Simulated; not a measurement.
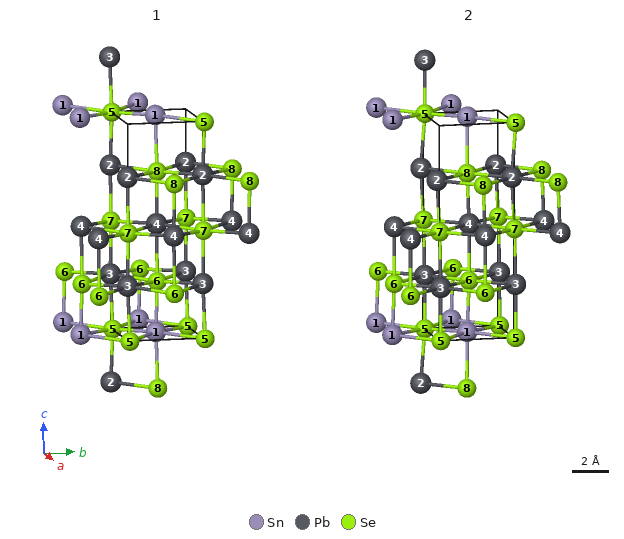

Two geometries of crystalline SnPb$_{3}$Se$_{4}$ (a generated structure, set up in P1) (coarse preliminary run), drawn at one scale. One is the start of a relaxation, the other its converged end. A ball-and-stick model of the cell of the calculation, seen slightly off an axis.

Method: DFT PBE, scalar-relativistic, plane waves, PAW. Set-up: plane-wave cutoff 420 eV; k-point mesh 6 × 6 × 2; occupations gaussian; smearing width 0.2 eV; no spin polarisation; cell and atoms relaxed; force threshold 0.025 eV/Å; at most 60 steps.

Which geometry has the lower energy?

Structure 1 is the relaxed one. Over 4 accepted moves (6 points after the start) the energy falls by 13.1 meV per atom. The largest force component goes from 0.3 to 0.0097 eV/Å. Pressure: 0.53 GPa at the start and 0.00 GPa at the end. The line search rejected the trial step at point 3 of the run. The SCF was repeated once at an unchanged geometry on a basis and grid sized afresh for the cell, which shifted the energy by less than 0.05 meV per atom at most. The largest move relative to the cell is that of Pb2, 0.17 Å along [2 2 1]. Largest moves by element: Pb 0.17 Å, Se 0.13 Å, Sn 0.01 Å. The drawn cell changes as follows: a 4.396 → 4.374 Å (−0.5 %), b 4.358 → 4.369 Å (+0.3 %), c 12.346 → 12.442 Å (+0.8 %), α 89.9° → 90.2°, β 89.8° → 90.3°, γ 91.7° → 89.8°; the volume changes by +0.6 %. Some distances before and after: Pb2–Se7 2.967 → 3.199 Å, Pb2–Se8 3.265 → 3.098 Å, Pb3–Se6 3.268 → 3.101 Å, Pb3–Se7 3.178 → 3.047 Å. Bond angles that change, for instance: Se5–Pb3–Se6 89.6° → 84.1°, Se6–Pb3–Se6 179.2° → 174.2°, Pb3–Se6–Pb3 179.2° → 174.2°. The space group stays P1 (No. 1).

Timing: the PBE cell relaxation behind this (8 atoms in its input) took 2.6 min of wall time on 4 threads of Arm Neoverse V1, with a peak memory of 1 GiB. Command: `dft run input.yaml --threads 4 --pin off --max-ram 8192MiB --backend cpu --events-out ev --progress --plain --runs-dir out`. The host was shared, so the time is rough. The program was a development build.
